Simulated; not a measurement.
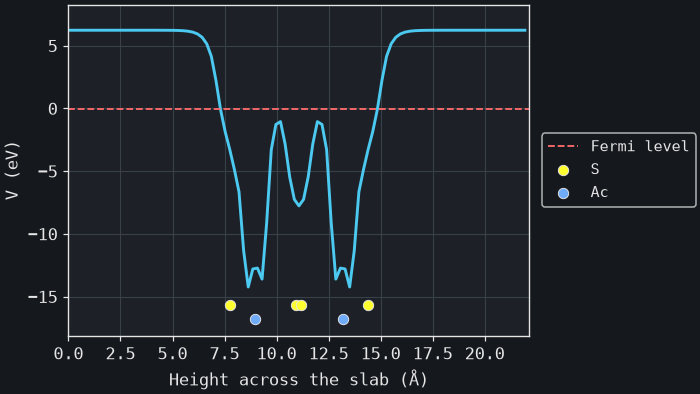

Plane-averaged electrostatic potential energy of an electron across the slab; circles at the bottom mark the heights of the atoms (positions after relaxation).

System: a (001) slab cut from AcS$_{2}$ (P-3m1), ended by S planes, 6 atoms in the cell. Starting structure of the relaxation:

```cif
data_structure
_symmetry_space_group_name_H-M 'P 1'
_symmetry_Int_Tables_number 1
_cell_length_a 4.5685
_cell_length_b 4.5685
_cell_length_c 22.1494
_cell_angle_alpha 90.000
_cell_angle_beta 90.000
_cell_angle_gamma 120.000
_cell_volume 400.35
loop_
_atom_site_label
_atom_site_type_symbol
_atom_site_fract_x
_atom_site_fract_y
_atom_site_fract_z
_atom_site_occupancy
S1 S 0.66667 0.33333 0.33861 1
Ac1 Ac 0.00000 0.00000 0.39712 1
S2 S 0.33333 0.66667 0.45563 1
S3 S 0.66667 0.33333 0.54437 1
Ac2 Ac 0.00000 0.00000 0.60288 1
S4 S 0.33333 0.66667 0.66139 1
```

Level of theory: DFT PBE+D3(BJ), scalar-relativistic, plane waves, PAW, no spin polarisation, 9×9×1 k mesh.

What is the work function?

Answer. The work function is 6.27 eV, the same on both faces. The two vacuum levels agree, so the slab has no net dipole along its normal.

How thick are slab and vacuum?

Answer. The outermost atoms are 6.7 Å apart, which leaves 15.5 Å of vacuum in a cell 22.1 Å high.

Spin-orbit coupling is left out, which matters for Ac.

Time and hardware: the PBE+D3(BJ) relaxation behind this (6 atoms in its input) needed 3.3 min on 2 threads of Arm Neoverse V1, with a peak memory of 1.5 GiB. Command: `dft run input.yaml --threads 2 --pin off --max-ram 5632MiB --backend cpu --events-out ev --progress --plain --runs-dir out`. The host was shared, so the time is rough. The program was a development build.
